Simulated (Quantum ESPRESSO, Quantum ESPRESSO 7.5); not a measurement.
# Complex bands of BaTiO3, cubic perovskite type, lattice constant set to 4.088 Å

How good a tunnel barrier is BaTiO3, cubic perovskite type, lattice constant set to 4.088 Å?

Main program and level: Quantum ESPRESSO 7.5; plane-wave DFT, LDA, PseudoDojo norm-conserving pseudopotentials.

## Step 1: The structure

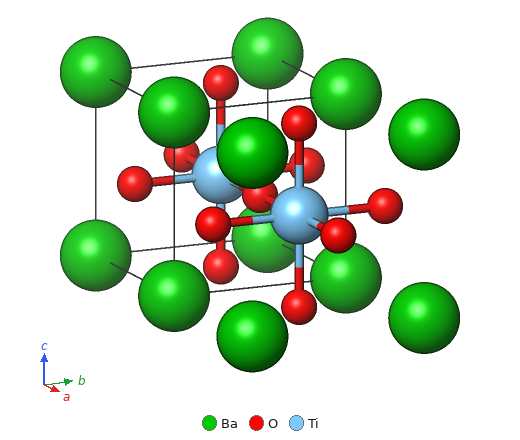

The starting structure, seen from the side, with the c axis up (barium green, oxygen red, titanium blue). 2×1×1 cells are drawn. Some periodic images of atoms are drawn too.

## Step 2: Ground state

pwcond needs a cell whose third axis lies along the current and stands perpendicular to the other two.

scf.in

```
&control
  prefix = 'scf'
  outdir = './out'
  pseudo_dir = './pseudo'
  calculation = 'scf'
  tprnfor = .true.
/
&system
  ibrav = 0
  nat = 5
  ntyp = 3
  ecutwfc = 76
  ecutrho = 304
  occupations = 'fixed'
  nbnd = 24
/
&electrons
  conv_thr = 1e-09
  mixing_beta = 0.6
  electron_maxstep = 120
/
ATOMIC_SPECIES
  Ba  137.3270  Ba.dojo-sr-lda-0.4.1-standard.upf
  O   15.9990  O.dojo-sr-lda-0.4.1-standard.upf
  Ti  47.8670  Ti.dojo-sr-lda-0.4.1-standard.upf
CELL_PARAMETERS angstrom
  4.08800000000000 0.00000000000000 0.00000000000000
  0.00000000000000 4.08800000000000 0.00000000000000
  0.00000000000000 0.00000000000000 4.08800000000000
ATOMIC_POSITIONS crystal
  Ba  0.000000000000 0.000000000000 0.000000000000
  O   0.500000000000 0.500000000000 0.000000000000
  Ti  0.500000000000 0.500000000000 0.500000000000
  O   0.500000000000 0.000000000000 0.500000000000
  O   0.000000000000 0.500000000000 0.500000000000
K_POINTS automatic
  6 6 6 0 0 0
```

Started as:

```sh
$ OMP_NUM_THREADS=1 mpirun -n 2 pw.x -nk 2 -in scf.in > scf.out
```

The program printed:

```text
Program PWSCF v.7.5 starts
[citation notice left out]

     Parallel version (MPI & OpenMP), running on       2 processor cores
     Number of MPI processes:                 2
     Threads/MPI process:                     1

     MPI processes distributed on     1 nodes
[...]
Current dimensions of program PWSCF are:
     Max number of different atomic species (ntypx) = 10
     Max number of k-points (npk) =  40000
     Max angular momentum in pseudopotentials (lmaxx) =  4
     Message from routine setup:
     using ibrav=0 with symmetry is DISCOURAGED, use correct ibrav instead

     K-points division:     npool     =       2
     Subspace diagonalization in iterative solution of the eigenvalue problem:
     a serial algorithm will be used

     G-vector sticks info
     --------------------
     sticks:   dense  smooth     PW     G-vecs:    dense   smooth      PW
     Sum        1449    1449    421                41347    41347    6619

     Using Slab Decomposition

     bravais-lattice index     =            0
     lattice parameter (alat)  =       7.7252  a.u.
     unit-cell volume          =     461.0301 (a.u.)^3
     number of atoms/cell      =            5
     number of atomic types    =            3
     number of electrons       =        40.00
     number of Kohn-Sham states=           24
     kinetic-energy cutoff     =      76.0000  Ry
     charge density cutoff     =     304.0000  Ry
     scf convergence threshold =      1.0E-09
     mixing beta               =       0.6000
     number of iterations used =            8  plain     mixing
     Exchange-correlation= SLA  PW   NOGX NOGC
                           (   1   4   0   0   0   0   0)

     celldm(1)=   7.725200  celldm(2)=   0.000000  celldm(3)=   0.000000
     celldm(4)=   0.000000  celldm(5)=   0.000000  celldm(6)=   0.000000

     crystal axes: (cart. coord. in units of alat)
               a(1) = (   1.000000   0.000000   0.000000 )
               a(2) = (   0.000000   1.000000   0.000000 )
               a(3) = (   0.000000   0.000000   1.000000 )

     reciprocal axes: (cart. coord. in units 2 pi/alat)
               b(1) = (  1.000000  0.000000  0.000000 )
               b(2) = (  0.000000  1.000000  0.000000 )
               b(3) = (  0.000000  0.000000  1.000000 )

     PseudoPot. # 1 for Ba read from file:
     ./pseudo/Ba.dojo-sr-lda-0.4.1-standard.upf
     Pseudo is Norm-conserving + core correction, Zval = 10.0
     Generated using ONCVPSP code by D. R. Hamann
     Using radial grid of 1912 points,  6 beta functions with:
                l(1) =   0
                l(2) =   0
                l(3) =   1
                l(4) =   1
                l(5) =   2
                l(6) =   2

     PseudoPot. # 2 for O  read from file:
     ./pseudo/O.dojo-sr-lda-0.4.1-standard.upf
     Pseudo is Norm-conserving + core correction, Zval =  6.0
     Generated using ONCVPSP code by D. R. Hamann
     Using radial grid of  926 points,  5 beta functions with:
                l(1) =   0
                l(2) =   0
                l(3) =   1
                l(4) =   1
                l(5) =   2

     PseudoPot. # 3 for Ti read from file:
     ./pseudo/Ti.dojo-sr-lda-0.4.1-standard.upf
     Pseudo is Norm-conserving + core correction, Zval = 12.0
     Generated using ONCVPSP code by D. R. Hamann
     Using radial grid of 1568 points,  6 beta functions with:
                l(1) =   0
                l(2) =   0
                l(3) =   1
                l(4) =   1
                l(5) =   2
                l(6) =   2

     atomic species   valence    mass     pseudopotential
     Ba               10.00   137.32700     Ba( 1.00)
     O                 6.00    15.99900     O ( 1.00)
     Ti               12.00    47.86700     Ti( 1.00)

     48 Sym. Ops., with inversion, found

   Cartesian axes

     site n.     atom                  positions (alat units)
         1        Ba     tau(   1) = (   0.0000000   0.0000000   0.0000000  )
         2        O      tau(   2) = (   0.5000000   0.5000000   0.0000000  )
         3        Ti     tau(   3) = (   0.5000000   0.5000000   0.5000000  )
         4        O      tau(   4) = (   0.5000000   0.0000000   0.5000000  )
         5        O      tau(   5) = (   0.0000000   0.5000000   0.5000000  )

     number of k points=    20
                       cart. coord. in units 2pi/alat
        k(    1) = (   0.0000000   0.0000000   0.0000000), wk =   0.0092593
        k(    2) = (   0.0000000   0.0000000   0.1666667), wk =   0.0555556
        k(    3) = (   0.0000000   0.0000000   0.3333333), wk =   0.0555556
        k(    4) = (   0.0000000   0.0000000  -0.5000000), wk =   0.0277778
        k(    5) = (   0.0000000   0.1666667   0.1666667), wk =   0.1111111
        k(    6) = (   0.0000000   0.1666667   0.3333333), wk =   0.2222222
        k(    7) = (   0.0000000   0.1666667  -0.5000000), wk =   0.1111111
        k(    8) = (   0.0000000   0.3333333   0.3333333), wk =   0.1111111
        k(    9) = (   0.0000000   0.3333333  -0.5000000), wk =   0.1111111
        k(   10) = (   0.0000000  -0.5000000  -0.5000000), wk =   0.0277778
[...]
k(   20) = (  -0.5000000  -0.5000000  -0.5000000), wk =   0.0092593

     Dense  grid:    41347 G-vectors     FFT dimensions: (  45,  45,  45)

     Estimated max dynamical RAM per process >      64.54 MB

     Estimated total dynamical RAM >     118.99 MB

     Check: negative core charge=   -0.000002

     Initial potential from superposition of free atoms

     starting charge      39.9845, renormalised to      40.0000
     Starting wfcs are   27 randomized atomic wfcs

     total cpu time spent up to now is        0.9 secs

     per-process dynamical memory:    50.2 Mb

     Self-consistent Calculation

     iteration #  1     ecut=    76.00 Ry     beta= 0.60
     Davidson diagonalization with overlap
     ethr =  1.00E-02,  avg # of iterations =  2.0

     total cpu time spent up to now is        1.9 secs

     total energy              =    -273.78307749 Ry
     estimated scf accuracy    <       1.93200508 Ry

     iteration #  2     ecut=    76.00 Ry     beta= 0.60
[...]
total energy              =    -271.34862264 Ry
     estimated scf accuracy    <      23.52342184 Ry

     iteration #  3     ecut=    76.00 Ry     beta= 0.60
[...]
total energy              =    -274.81429163 Ry
     estimated scf accuracy    <       0.53525894 Ry

     iteration #  4     ecut=    76.00 Ry     beta= 0.60
[...]
total energy              =    -274.72276349 Ry
     estimated scf accuracy    <       0.32673673 Ry

     iteration #  5     ecut=    76.00 Ry     beta= 0.60
[...]
total energy              =    -274.76294573 Ry
     estimated scf accuracy    <       0.01011695 Ry

     iteration #  6     ecut=    76.00 Ry     beta= 0.60
[...]
total energy              =    -274.76564890 Ry
     estimated scf accuracy    <       0.00246755 Ry

     iteration #  7     ecut=    76.00 Ry     beta= 0.60
[...]
total energy              =    -274.76578218 Ry
     estimated scf accuracy    <       0.00020972 Ry

     iteration #  8     ecut=    76.00 Ry     beta= 0.60
[...]
total energy              =    -274.76569662 Ry
     estimated scf accuracy    <       0.00079662 Ry

     iteration #  9     ecut=    76.00 Ry     beta= 0.60
[...]
total energy              =    -274.76587346 Ry
     estimated scf accuracy    <       0.00012127 Ry

     iteration # 10     ecut=    76.00 Ry     beta= 0.60
[...]
total energy              =    -274.76588812 Ry
     estimated scf accuracy    <       0.00000270 Ry

     iteration # 11     ecut=    76.00 Ry     beta= 0.60
[...]
total energy              =    -274.76588717 Ry
     estimated scf accuracy    <       0.00000329 Ry

     iteration # 12     ecut=    76.00 Ry     beta= 0.60
[...]
total energy              =    -274.76588802 Ry
     estimated scf accuracy    <       0.00000480 Ry

     iteration # 13     ecut=    76.00 Ry     beta= 0.60
[...]
total energy              =    -274.76588838 Ry
     estimated scf accuracy    <       0.00000023 Ry

     iteration # 14     ecut=    76.00 Ry     beta= 0.60
[...]
total energy              =    -274.76588849 Ry
     estimated scf accuracy    <       0.00000011 Ry

     iteration # 15     ecut=    76.00 Ry     beta= 0.60
[...]
total energy              =    -274.76588848 Ry
     estimated scf accuracy    <       0.00000002 Ry

     iteration # 16     ecut=    76.00 Ry     beta= 0.60
[...]
total energy              =    -274.76588849 Ry
     estimated scf accuracy    <          1.1E-09 Ry

     iteration # 17     ecut=    76.00 Ry     beta= 0.60
[...]
End of self-consistent calculation

          k = 0.0000 0.0000 0.0000 (  5137 PWs)   bands (ev):

   -47.0818 -23.5957 -23.5957 -23.5957 -15.7202  -7.2456  -6.5296  -6.5296
    -0.8315  -0.8315  -0.8315   6.8174   6.8174   6.8174   8.1247   8.1247
     8.1247   8.9531   8.9531   8.9531  10.7333  10.7333  10.7333  12.7398

          k = 0.0000 0.0000 0.1667 (  5165 PWs)   bands (ev):

   -47.0816 -23.6054 -23.5954 -23.5954 -15.6992  -7.2513  -6.5219  -6.5157
    -0.7977  -0.7977  -0.7430   6.4229   6.7594   6.7594   7.8493   7.8493
     7.9120   8.3596   8.7815   8.7815  10.7651  11.2192  11.2192  12.7409

          k = 0.0000 0.0000 0.3333 (  5170 PWs)   bands (ev):

   -47.0813 -23.6246 -23.5946 -23.5946 -15.6568  -7.3298  -6.5065  -6.4037
    -0.7277  -0.7277  -0.5703   5.6617   6.5868   6.5868   7.4853   7.4853
     7.5431   7.5549   8.5356   8.5356  10.8306  11.9959  11.9959  12.7432

          k = 0.0000 0.0000-0.5000 (  5110 PWs)   bands (ev):

   -47.0811 -23.6341 -23.5942 -23.5942 -15.6352  -7.3905  -6.4987  -6.3178
    -0.6916  -0.6916  -0.4859   5.2960   6.4717   6.4717   7.2434   7.3710
     7.3710   7.3798   8.4318   8.4318  10.8646  12.3426  12.3426  12.7445

          k = 0.0000 0.1667 0.1667 (  5159 PWs)   bands (ev):

   -47.0815 -23.6051 -23.6048 -23.5950 -15.6799  -7.2241  -6.5284  -6.5030
    -0.8374  -0.7623  -0.6468   6.2087   6.5473   6.7284   7.2888   7.6104
     8.0454   8.1495   8.5581   8.6509  11.1837  11.2907  11.4649  13.0428

          k = 0.0000 0.1667 0.3333 (  5168 PWs)   bands (ev):

   -47.0811 -23.6240 -23.6041 -23.5942 -15.6408  -7.2391  -6.5010  -6.4351
    -0.7969  -0.6893  -0.5817   5.5889   6.3256   6.6036   6.6491   7.2742
     7.6666   8.1149   8.2433   8.4743  11.2742  12.0040  12.0599  13.1317

[...]
highest occupied, lowest unoccupied level (ev):     9.1410   10.7333

!    total energy              =    -274.76588849 Ry
     estimated scf accuracy    <          4.1E-10 Ry

     The total energy is the sum of the following terms:
     one-electron contribution =     -77.20620956 Ry
     hartree contribution      =      60.65029416 Ry
     xc contribution           =     -55.21608001 Ry
     ewald contribution        =    -202.99389308 Ry

     convergence has been achieved in  17 iterations

     Forces acting on atoms (cartesian axes, Ry/au):

     atom    1 type  1   force =     0.00000000    0.00000000    0.00000000
     atom    2 type  2   force =     0.00000000    0.00000000    0.00000000
     atom    3 type  3   force =     0.00000000    0.00000000    0.00000000
     atom    4 type  2   force =     0.00000000    0.00000000    0.00000000
     atom    5 type  2   force =     0.00000000    0.00000000    0.00000000

     Total force =     0.000000     Total SCF correction =     0.000000

[...]
=------------------------------------------------------------------------------=
   JOB DONE.
=------------------------------------------------------------------------------=
```

Elapsed: 20 s, on 2 MPI ranks of Intel Xeon Platinum 8488C (Sapphire Rapids), shared host; peak memory 0.21 GiB.

This step gave:

- free energy: -3738.3804 eV
- valence top, on the run's zero: 9.141 eV
- conduction bottom, on the run's zero: 10.73 eV
- gap by band count: 1.592 eV

The program's own clock; routines nest. Time by routine:

| routine | wall time (s) | calls |
| --- | --- | --- |
| PWSCF | 19.5 | 1 |
| electrons | 18.46 | 1 |
| c_bands | 15.92 | 17 |
| cegterg | 13.43 | 170 |
| h_psi | 11.06 | 799 |
| fftw | 9.01 | 24458 |
| vloc_psi | 8.9 | 799 |
| sum_band | 2.34 | 17 |
| calbec | 1.2 | 839 |
| h_psi:calbec | 1.13 | 799 |
| add_vuspsi | 0.93 | 799 |
| init_run | 0.77 | 1 |
| init_us_2 | 0.68 | 360 |
| wfcinit | 0.47 | 1 |

The run needed 17 iterations to bring the estimated error under 1e-09 Ry.

(Continued in part 2 of 3.)

[Logs are printed without paths, hosts, clocks, repeated set-up lines and the standing remarks that a program may print on its own settings, such as how far it seeks lower states.]

[Hosts, paths, dates, database ids (printed as entryN), source tags and the programs' standing remarks are cut or masked in the printed files.]

[Maps of the electrostatic potential energy from the unnamed code leave out the sawtooth potential of an applied field or a dipole correction, so their vacuum need not be flat; planar profiles and work functions include it.]
